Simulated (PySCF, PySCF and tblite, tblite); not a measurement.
# 1,3-Pentadiene, (E)- (C₅H₈): conformers and averaged spectra

Which conformers does 1,3-Pentadiene, (E)- (C₅H₈) (`C=C/C=C/C`) populate, and what do their averaged NMR parameters look like?

Programs: PySCF 2.14.0 with density-fitted response routines of our own, and tblite 0.8.0. All values are computed, except where a source is named. Atoms count from 0 throughout.

### Step 1. The molecule as given

13 atoms, charge 0, multiplicity 1; geometry from: MMFF94s geometry.

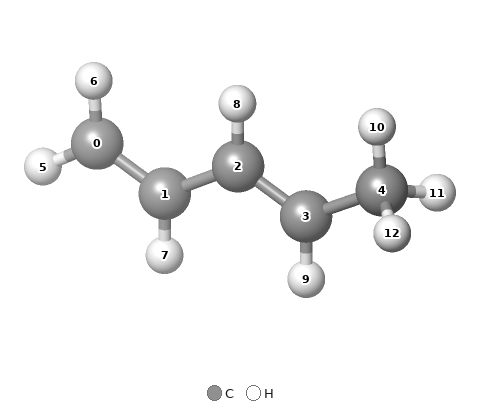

The starting geometry (carbon grey, hydrogen white), atoms numbered.

### Step 2. GFN2-xTB relaxation, conformer 1

Job settings and geometry (Å):

```
{"job": {"xc": "GFN2-xTB", "basis": "xTB", "kind": "relax"}, "charge": 0, "multiplicity": 1}
C     -1.055900     0.464900     2.452000
C     -1.063300     0.429300     1.105800
C      0.089000    -0.025400     0.352400
C      0.081900    -0.056100    -1.000000
C      1.247700    -0.523700    -1.798100
H     -1.949100     0.810400     2.985700
H     -0.205700     0.169800     3.041400
H     -1.941100     0.743400     0.576600
H      0.969200    -0.337000     0.902300
H     -0.801000     0.245200    -1.546900
H      2.095600    -0.820700    -1.184400
H      1.574000     0.279200    -2.468800
H      0.954500    -1.378700    -2.409800
```

Launch:

```
$ OMP_NUM_THREADS=1 python ens_run.py task.json out
```

The driver reads the study from task.json and runs its stages one after another.

What it wrote:

```text
step      E/eV     max force
  0    -400.60544    1.559
  1    -400.63398    1.066
  2    -400.65127    0.251
  3    -400.65473    0.130
  4    -400.65718    0.105
  5    -400.65780    0.079
  6    -400.65853    0.067
  7    -400.65891    0.067
  8    -400.65910    0.045
  9    -400.65918    0.025
 10    -400.65918    0.025
 11    -400.65920    0.018
 12    -400.65923    0.009
 13    -400.65924    0.009
 14    -400.65925    0.008
 15    -400.65926    0.008
 16    -400.65927    0.008
 17    -400.65927    0.007
 18    -400.65928    0.006
 19    -400.65928    0.004
 20    -400.65929    0.003
```

Relaxing gained 0.054 eV and moved the atoms by 0.02 Å on average (rms).

**GFN2-xTB relaxation, conformer 2**

Job settings and geometry (Å):

```
{"job": {"xc": "GFN2-xTB", "basis": "xTB", "kind": "relax"}, "charge": 0, "multiplicity": 1}
C     -2.342600    -0.012100     0.309600
C     -1.502500    -0.409000    -0.647600
C     -0.058600    -0.525700    -0.464100
C      0.700700     0.408800     0.120200
C      2.182900     0.281800     0.276700
H     -3.423100     0.022900     0.112000
H     -2.014700     0.292200     1.294700
H     -1.879900    -0.731500    -1.597500
H      0.392700    -1.410500    -0.906600
H      0.248900     1.302100     0.543600
H      2.566600    -0.645400    -0.168100
H      2.456600     0.300500     1.329600
H      2.668500     1.126300    -0.220400
```

What it wrote:

```text
step      E/eV     max force
  0    -400.50448    0.946
  1    -400.52554    0.453
  2    -400.53271    0.245
  3    -400.53624    0.123
  4    -400.53750    0.079
  5    -400.53810    0.087
  6    -400.53882    0.088
  7    -400.53960    0.092
  8    -400.54040    0.073
  9    -400.54109    0.059
 10    -400.54185    0.081
 11    -400.54290    0.094
 12    -400.54419    0.119
 13    -400.54562    0.111
 14    -400.54715    0.096
 15    -400.54888    0.108
 16    -400.55061    0.106
 17    -400.55213    0.107
 18    -400.55358    0.090
 19    -400.55502    0.087
 20    -400.55642    0.097
 21    -400.55751    0.066
 22    -400.55815    0.056
 23    -400.55858    0.048
 24    -400.55906    0.061
 25    -400.55960    0.068
 26    -400.56001    0.056
 27    -400.56025    0.040
 28    -400.56025    0.040
 29    -400.56034    0.033
 30    -400.56067    0.039
 31    -400.56073    0.039
 32    -400.56084    0.041
 33    -400.56110    0.050
 34    -400.56120    0.039
 35    -400.56137    0.041
 36    -400.56155    0.066
 37    -400.56179    0.072
 38    -400.56202    0.057
 39    -400.56222    0.037
 40    -400.56241    0.042
 41    -400.56264    0.064
 42    -400.56287    0.060
 43    -400.56309    0.033
 44    -400.56327    0.035
 45    -400.56341    0.038
 46    -400.56352    0.028
 47    -400.56361    0.025
 48    -400.56371    0.028
 49    -400.56382    0.033
 50    -400.56393    0.032
 51    -400.56403    0.024
 52    -400.56414    0.030
 53    -400.56428    0.041
 54    -400.56444    0.041
 55    -400.56460    0.033
 56    -400.56471    0.033
 57    -400.56479    0.032
 58    -400.56488    0.032
 59    -400.56499    0.033
 60    -400.56512    0.029
 61    -400.56526    0.037
 62    -400.56544    0.038
 63    -400.56566    0.045
 64    -400.56590    0.044
 65    -400.56613    0.037
 66    -400.56635    0.044
 67    -400.56661    0.042
 68    -400.56689    0.043
 69    -400.56710    0.036
 70    -400.56710    0.046
 71    -400.56723    0.020
 72    -400.56727    0.017
 73    -400.56734    0.010
 74    -400.56736    0.009
 75    -400.56738    0.008
 76    -400.56739    0.008
 77    -400.56740    0.007
 78    -400.56741    0.006
 79    -400.56741    0.006
 80    -400.56742    0.008
 81    -400.56743    0.007
 82    -400.56743    0.007
 83    -400.56744    0.009
 84    -400.56746    0.011
 85    -400.56747    0.009
 86    -400.56748    0.007
 87    -400.56749    0.007
 88    -400.56749    0.006
 89    -400.56750    0.005
 90    -400.56750    0.004
 91    -400.56750    0.003
```

Relaxing gained 0.063 eV and moved the atoms by 0.25 Å on average (rms).

### Step 3. DFT optimisation, start 1: PBE0-D3(BJ)/def2-SVP

Job settings and geometry (Å):

```
{"job": {"kind": "geom", "xc": "PBE0", "basis": "def2-SVP", "d3": "d3bj", "grid": 1, "maxiter": 40}, "charge": 0, "multiplicity": 1}
C     -1.070653     0.471113     2.451232
C     -1.055729     0.426561     1.123048
C      0.077458    -0.019211     0.345424
C      0.339158     0.399223    -0.891701
C      1.499411    -0.048159    -1.711486
H     -1.931435     0.807966     3.002715
H     -0.216040     0.169803     3.034861
H     -1.927497     0.734645     0.559538
H      0.734101    -0.735864     0.822564
H     -0.319872     1.116608    -1.365257
H      2.111253    -0.763632    -1.167348
H      2.117810     0.806233    -1.988300
H      1.152210    -0.512270    -2.635140
```

What it wrote:

```text
step      E/eV     max force
  0     -5304.22507   0.7223
  1     -5304.32015   0.1924
  2     -5304.34509   0.4643
  3     -5304.35582   0.3435
  4     -5304.36036   0.2705
  5     -5304.34839   0.9074
  6     -5304.36664   0.2120
  7     -5304.36755   0.1382
  8     -5304.36817   0.0612
  9     -5304.36851   0.0496
 10     -5304.36877   0.0316
 11     -5304.36889   0.0244
```

Run time: 42 s. Hardware: 1 thread of Arm Neoverse V2, shared host; peak memory 0.44 GiB.

Relaxing gained 0.144 eV and moved the atoms by 0.25 Å on average (rms).

### Step 4. DFT optimisation, start 2: PBE0-D3(BJ)/def2-SVP

Job settings and geometry (Å):

```
{"job": {"kind": "geom", "xc": "PBE0", "basis": "def2-SVP", "d3": "d3bj", "grid": 1, "maxiter": 40}, "charge": 0, "multiplicity": 1}
C     -2.340705     0.115744     0.228007
C     -1.504716    -0.522388    -0.584097
C     -0.054416    -0.517308    -0.504514
C      0.689986     0.315586     0.220262
C      2.178251     0.285031     0.271787
H     -3.407604     0.057259     0.097240
H     -1.996506     0.712297     1.055383
H     -1.914019    -1.125620    -1.385514
H      0.442848    -1.262686    -1.113839
H      0.221899     1.085159     0.818665
H      2.578072    -0.504548    -0.360109
H      2.515295     0.121090     1.295742
H      2.587227     1.240870    -0.056741
```

What it wrote:

```text
step      E/eV     max force
  0     -5304.16924   0.7623
  1     -5304.22163   0.1419
  2     -5304.21958   0.3433
  3     -5304.22192   0.2012
  4     -5304.22385   0.0474
  5     -5304.22417   0.0786
  6     -5304.22431   0.0801
  7     -5304.22474   0.0300
  8     -5304.22477   0.0083
```

It took 31 s on 1 thread of Arm Neoverse V2, shared host; peak memory 0.42 GiB.

Relaxing gained 0.056 eV and moved the atoms by 0.14 Å on average (rms).

### Step 5. Shieldings, conformer 1: wB97X-D/pcSseg-2

Job settings and geometry (Å):

```
{"job": {"xc": "wB97X-D", "basis": "pcSseg-2", "kind": "nmr", "pop": true}, "charge": 0, "multiplicity": 1}
C     -1.153940     0.344640     2.471317
C     -0.979381     0.577184     1.162658
C      0.161872     0.123158     0.387554
C      0.327533     0.365056    -0.923425
C      1.485852    -0.084450    -1.744501
H     -2.033466     0.710957     3.005559
H     -0.418558    -0.222631     3.049934
H     -1.739021     1.150504     0.616048
H      0.926426    -0.452587     0.925232
H     -0.448864     0.942030    -1.443370
H      2.210586    -0.657401    -1.147666
H      2.014008     0.774465    -2.193096
H      1.157128    -0.717908    -2.586095
```

What it wrote:

```text
coarse grid: 10392 points
cycle   1  E = -195.2847484479  dE =  5.170e-01  |g| = 2.674e-01  |ddm| = 2.307e+00
cycle   2  E = -195.3002049213  dE = -1.546e-02  |g| = 1.540e-01  |ddm| = 3.773e-01
cycle   3  E = -195.3060706865  dE = -5.866e-03  |g| = 2.939e-02  |ddm| = 1.262e-01
cycle   4  E = -195.3063003259  dE = -2.296e-04  |g| = 1.721e-02  |ddm| = 4.546e-02
cycle   5  E = -195.3063741434  dE = -7.382e-05  |g| = 2.214e-03  |ddm| = 1.492e-02
cycle   6  E = -195.3063771095  dE = -2.966e-06  |g| = 6.465e-04  |ddm| = 4.791e-03
final grid: 99016 points
cycle   7  E = -195.3113080102  dE = -2.262e-04  |g| = 4.256e-03  |ddm| = 5.959e-02
cycle   8  E = -195.3113111081  dE = -3.098e-06  |g| = 2.337e-03  |ddm| = 7.363e-03
cycle   9  E = -195.3113122974  dE = -1.189e-06  |g| = 5.568e-04  |ddm| = 1.860e-03
cycle  10  E = -195.3113123746  dE = -7.721e-08  |g| = 2.190e-04  |ddm| = 7.082e-04
cycle  11  E = -195.3113123870  dE = -1.233e-08  |g| = 5.569e-05  |ddm| = 1.853e-04
cycle  12  E = -195.3113123881  dE = -1.136e-09  |g| = 1.528e-05  |ddm| = 9.359e-05
cycle  13  E = -195.3113123882  dE = -1.147e-10  |g| = 4.775e-06  |ddm| = 3.614e-05
converged SCF energy = -195.3113123882

GIAO shielding tensors (ppm)
atom      isotropic    diamagn.    paramagn.     s11        s22        s33       span
  0 C       59.205     252.858    -193.653    -52.883     72.471    158.027    210.910
  1 C       32.986     251.977    -218.990    -89.044     42.108    145.894    234.938
  2 C       39.760     253.935    -214.175    -70.164     60.680    128.762    198.926
  3 C       39.659     256.343    -216.684    -73.079     42.783    149.272    222.350
  4 C      163.326     237.363     -74.037    151.472    154.426    184.081     32.609
  5 H       26.143      29.199      -3.056     23.925     25.265     29.239      5.314
  6 H       26.039      31.464      -5.425     23.265     25.339     29.513      6.248
  7 H       24.709      31.616      -6.907     21.672     23.806     28.649      6.976
  8 H       24.965      34.126      -9.161     21.375     24.219     29.301      7.926
  9 H       25.364      33.311      -7.947     23.356     23.909     28.828      5.472
 10 H       29.591      29.229       0.362     26.035     29.023     33.715      7.680
 11 H       29.509      27.833       1.676     26.044     27.301     35.182      9.138
 12 H       29.513      28.342       1.171     26.044     27.311     35.183      9.139
```

Wall time 48 s (1 thread of Arm Neoverse V2, shared host); peak memory 1.3 GiB.

In short: HOMO -8.20 eV, LUMO 1.05 eV; dipole 0.70 D.

Orbitals, density, ELF and potential are computed afterwards from the orbital file.

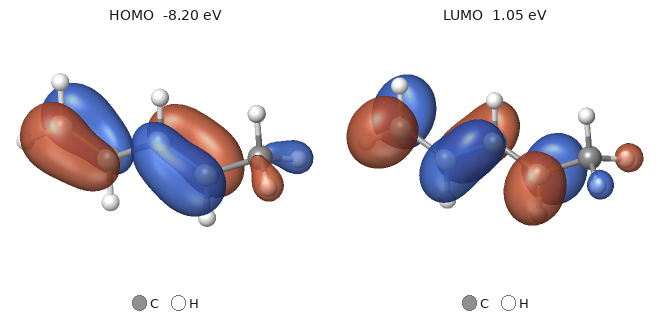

Frontier orbitals at wB97X-D/pcSseg-2; each surface holds 70 % of the orbital's density, blue and red mark the sign.

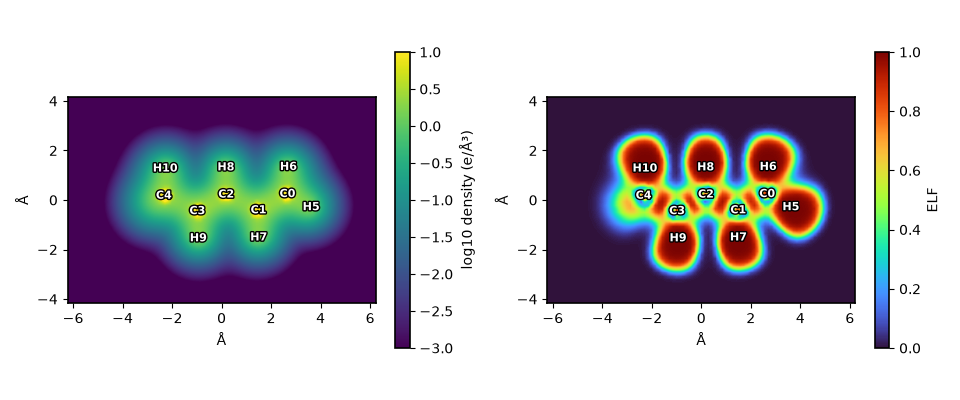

Density (left) and ELF (right) in a plane through or near 11 of the atoms.

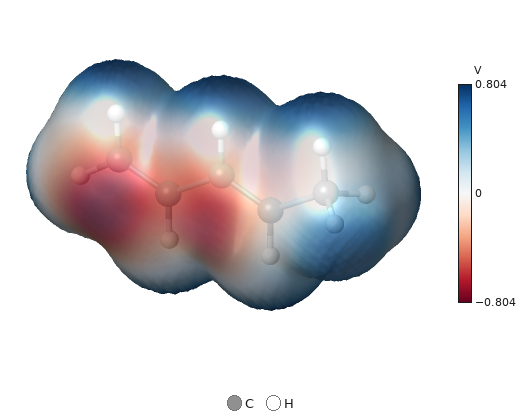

The potential that a unit positive charge feels on the 0.002 e/bohr³ surface, from -0.79 V near C0 to 0.80 V near H9.

### Step 6. Single-point energy, conformer 1: B3LYP/def2-TZVP

Changed since step 5:

```diff
@@ -1,2 +1,2 @@
-{"job": {"xc": "wB97X-D", "basis": "pcSseg-2", "kind": "nmr", "pop": true}, "charge": 0, "multiplicity": 1}
+{"job": {"xc": "B3LYP", "basis": "def2-TZVP", "kind": "sp"}, "charge": 0, "multiplicity": 1}
 C     -1.153940     0.344640     2.471317
```

What it wrote:

```text
coarse grid: 10392 points
cycle   1  E = -195.3472679507  dE =  3.416e-01  |g| = 4.284e-01  |ddm| = 2.561e+00
cycle   2  E = -195.3362346504  dE =  1.103e-02  |g| = 4.755e-01  |ddm| = 7.104e-01
cycle   3  E = -195.3979447590  dE = -6.171e-02  |g| = 3.861e-02  |ddm| = 4.371e-01
cycle   4  E = -195.3978450248  dE =  9.973e-05  |g| = 4.397e-02  |ddm| = 5.571e-02
cycle   5  E = -195.3983364261  dE = -4.914e-04  |g| = 4.365e-03  |ddm| = 2.981e-02
cycle   6  E = -195.3983402515  dE = -3.825e-06  |g| = 2.074e-03  |ddm| = 5.158e-03
final grid: 99016 points
cycle   7  E = -195.3910872725  dE = -4.467e-05  |g| = 6.916e-03  |ddm| = 1.005e-01
cycle   8  E = -195.3910685340  dE =  1.874e-05  |g| = 1.060e-02  |ddm| = 1.360e-02
cycle   9  E = -195.3910988002  dE = -3.027e-05  |g| = 2.117e-03  |ddm| = 8.800e-03
cycle  10  E = -195.3910999895  dE = -1.189e-06  |g| = 2.204e-04  |ddm| = 1.581e-03
cycle  11  E = -195.3910999980  dE = -8.461e-09  |g| = 1.298e-04  |ddm| = 2.548e-04
cycle  12  E = -195.3911000020  dE = -4.009e-09  |g| = 3.075e-05  |ddm| = 9.559e-05
cycle  13  E = -195.3911000022  dE = -2.168e-10  |g| = 7.795e-06  |ddm| = 2.424e-05
converged SCF energy = -195.3911000022
```

Run time: 8.6 s. Hardware: 1 thread of Arm Neoverse V2, shared host; peak memory 0.84 GiB.

In short: HOMO -6.24 eV, LUMO -0.86 eV; dipole 0.69 D.

### Step 7. Shieldings, conformer 2: wB97X-D/pcSseg-2

Job settings and geometry (Å):

```
{"job": {"xc": "wB97X-D", "basis": "pcSseg-2", "kind": "nmr", "pop": false}, "charge": 0, "multiplicity": 1}
C     -2.362302     0.051324     0.281444
C     -1.517182    -0.477642    -0.613275
C     -0.058022    -0.521936    -0.505160
C      0.706904     0.361367     0.154926
C      2.189702     0.287105     0.280023
H     -3.440395     0.061271     0.105070
H     -2.006958     0.481492     1.222767
H     -1.939524    -0.942060    -1.512875
H      0.439080    -1.346096    -1.032818
H      0.216570     1.218285     0.634971
H      2.600764    -0.585661    -0.248665
H      2.494846     0.219147     1.338498
H      2.672130     1.193891    -0.122635
```

What it wrote:

```text
coarse grid: 10392 points
cycle   1  E = -195.2797782311  dE =  5.108e-01  |g| = 2.734e-01  |ddm| = 2.313e+00
cycle   2  E = -195.2951684339  dE = -1.539e-02  |g| = 1.588e-01  |ddm| = 3.816e-01
cycle   3  E = -195.3014273339  dE = -6.259e-03  |g| = 2.410e-02  |ddm| = 1.357e-01
cycle   4  E = -195.3016397145  dE = -2.124e-04  |g| = 6.809e-03  |ddm| = 4.620e-02
cycle   5  E = -195.3016523283  dE = -1.261e-05  |g| = 2.687e-03  |ddm| = 9.879e-03
cycle   6  E = -195.3016551339  dE = -2.806e-06  |g| = 6.704e-04  |ddm| = 4.481e-03
final grid: 99016 points
cycle   7  E = -195.3065230499  dE = -2.695e-04  |g| = 3.928e-03  |ddm| = 6.215e-02
cycle   8  E = -195.3065257943  dE = -2.744e-06  |g| = 1.788e-03  |ddm| = 6.962e-03
cycle   9  E = -195.3065264470  dE = -6.527e-07  |g| = 6.722e-04  |ddm| = 1.814e-03
cycle  10  E = -195.3065265582  dE = -1.112e-07  |g| = 2.169e-04  |ddm| = 7.061e-04
cycle  11  E = -195.3065265702  dE = -1.197e-08  |g| = 5.500e-05  |ddm| = 1.966e-04
cycle  12  E = -195.3065265714  dE = -1.160e-09  |g| = 1.193e-05  |ddm| = 1.032e-04
cycle  13  E = -195.3065265714  dE = -7.140e-11  |g| = 4.953e-06  |ddm| = 2.617e-05
converged SCF energy = -195.3065265714

GIAO shielding tensors (ppm)
atom      isotropic    diamagn.    paramagn.     s11        s22        s33       span
  0 C       60.961     253.764    -192.803    -53.602     70.844    165.642    219.244
  1 C       35.849     250.826    -214.978    -92.909     45.631    154.824    247.733
  2 C       43.669     254.164    -210.496    -72.870     66.392    137.485    210.355
  3 C       43.495     256.676    -213.181    -71.982     43.161    159.306    231.289
  4 C      162.965     237.600     -74.635    149.900    154.832    184.163     34.263
  5 H       26.168      29.217      -3.049     24.050     25.298     29.156      5.106
  6 H       25.620      32.782      -7.162     22.962     24.700     29.198      6.236
  7 H       24.918      30.038      -5.120     22.809     23.992     27.953      5.144
  8 H       25.205      32.972      -7.768     22.622     24.227     28.765      6.144
  9 H       24.923      34.316      -9.393     22.759     23.316     28.694      5.934
 10 H       29.582      28.978       0.604     26.112     28.925     33.707      7.594
 11 H       29.606      28.466       1.140     26.003     27.423     35.393      9.389
 12 H       29.448      28.140       1.308     26.046     27.283     35.013      8.967
```

Wall time 40 s (1 thread of Arm Neoverse V2, shared host); peak memory 1.2 GiB.

In short: HOMO -8.30 eV, LUMO 0.96 eV; dipole 0.57 D.

### Step 8. Single-point energy, conformer 2: B3LYP/def2-TZVP

Changed since step 7:

```diff
@@ -1,2 +1,2 @@
-{"job": {"xc": "wB97X-D", "basis": "pcSseg-2", "kind": "nmr", "pop": false}, "charge": 0, "multiplicity": 1}
+{"job": {"xc": "B3LYP", "basis": "def2-TZVP", "kind": "sp"}, "charge": 0, "multiplicity": 1}
 C     -2.362302     0.051324     0.281444
```

What it wrote:

```text
coarse grid: 10392 points
cycle   1  E = -195.3407118939  dE =  3.394e-01  |g| = 4.326e-01  |ddm| = 2.554e+00
cycle   2  E = -195.3280146790  dE =  1.270e-02  |g| = 4.856e-01  |ddm| = 7.625e-01
cycle   3  E = -195.3923316216  dE = -6.432e-02  |g| = 1.949e-02  |ddm| = 4.753e-01
cycle   4  E = -195.3923578276  dE = -2.621e-05  |g| = 1.729e-02  |ddm| = 3.218e-02
cycle   5  E = -195.3924230658  dE = -6.524e-05  |g| = 6.737e-03  |ddm| = 1.538e-02
cycle   6  E = -195.3924344861  dE = -1.142e-05  |g| = 1.087e-03  |ddm| = 5.374e-03
cycle   7  E = -195.3924347693  dE = -2.831e-07  |g| = 3.071e-04  |ddm| = 1.020e-03
final grid: 99016 points
cycle   8  E = -195.3851296041  dE = -4.491e-05  |g| = 5.459e-03  |ddm| = 6.458e-02
cycle   9  E = -195.3851278922  dE =  1.712e-06  |g| = 5.934e-03  |ddm| = 9.272e-03
cycle  10  E = -195.3851370233  dE = -9.131e-06  |g| = 3.002e-04  |ddm| = 4.538e-03
cycle  11  E = -195.3851370338  dE = -1.053e-08  |g| = 2.138e-04  |ddm| = 4.482e-04
cycle  12  E = -195.3851370450  dE = -1.114e-08  |g| = 6.948e-05  |ddm| = 1.898e-04
cycle  13  E = -195.3851370462  dE = -1.196e-09  |g| = 1.277e-05  |ddm| = 5.535e-05
cycle  14  E = -195.3851370462  dE = -3.297e-11  |g| = 4.800e-06  |ddm| = 1.041e-05
converged SCF energy = -195.3851370462
```

It took 7.8 s on 1 thread of Arm Neoverse V2, shared host; peak memory 0.85 GiB.

Key values: HOMO -6.30 eV, LUMO -0.97 eV; dipole 0.56 D.

(Continued in part 2 of 3.)
